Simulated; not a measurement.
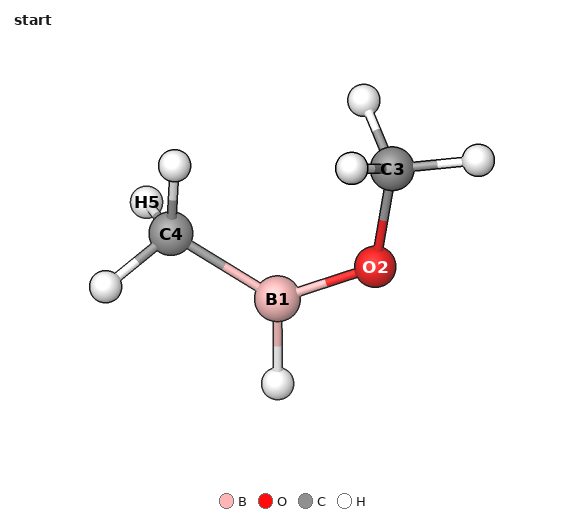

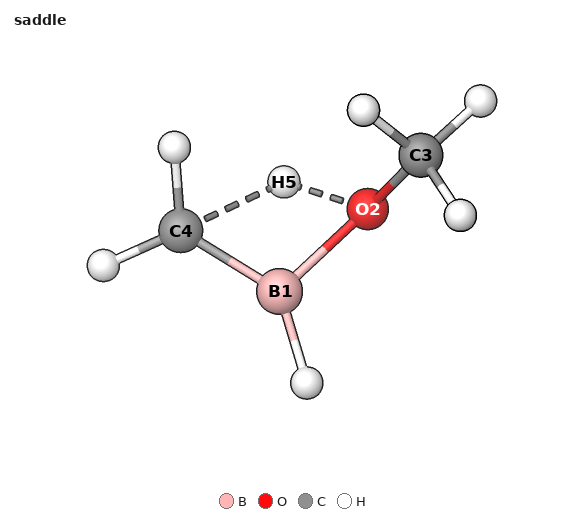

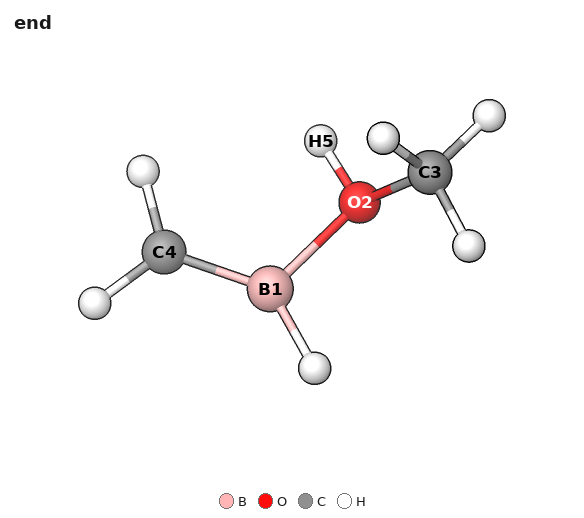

A saddle point and the two end points reached downhill from it. Broken sticks mark bonds that form or break. Charge 0, singlet. Geometries: PBE0-D4/def2-TZVP; all other levels are single points on them, and energies count from the start as drawn. Program: an electronic-structure code. In CBS estimates cores are frozen, and CCSD(T) − MP2 is taken in the smaller basis.

### Which bonds form and which break from start to end?

Formed: O2–H5; broken: C4–H5. At the saddle point O2···H5 is 1.18 Å, C4···H5 is 1.55 Å.

Give the electronic barrier and the reaction energy from start to end in kJ/mol (no zero-point energy) with CCSD(T)/CBS (MP2 limit from def2-TZVPP and def2-QZVPP plus CCSD(T) − MP2); RHF-CCSD(T) (frozen core)/def2-SVP; PBE-D4/STO-3G; RHF-CCSD(T) (frozen core)/def2-TZVPP; BHLYP-D4/def2-TZVPP; BLYP-D4/def2-TZVPP; PBE-D4/def2-TZVPP; PBE-D4/def2-SVP.

| level | barrier | reaction energy |
| --- | --- | --- |
| CCSD(T)/CBS (MP2 limit from def2-TZVPP and def2-QZVPP plus CCSD(T) − MP2) | 328.1 | +252.0 |
| RHF-CCSD(T) (frozen core)/def2-SVP | 341.6 | +267.0 |
| PBE-D4/STO-3G | 376.1 | +326.7 |
| RHF-CCSD(T) (frozen core)/def2-TZVPP | 328.6 | +252.2 |
| BHLYP-D4/def2-TZVPP | 350.6 | +266.7 |
| BLYP-D4/def2-TZVPP | 311.0 | +250.2 |
| PBE-D4/def2-TZVPP | 298.2 | +249.2 |
| PBE-D4/def2-SVP | 301.4 | +261.7 |

Time and hardware: 21 of the runs behind this (inputs of 11 atoms) took 0.3 to 61 s of wall time each (median 1.4 s), on 4 threads of Arm Neoverse V1. For example: PBE-D4/STO-3G (3 runs), 0.3 to 0.35 s each; PBE-D4/def2-TZVPP (3 runs), 1.3 to 1.4 s each; BHLYP-D4/def2-TZVPP (3 runs), 1.6 s each; CCSD(T)/def2-TZVPP (3 runs), 59 to 61 s each. This isn't a like-for-like benchmark. The hosts were shared, so the times are rough. The program was a development build.
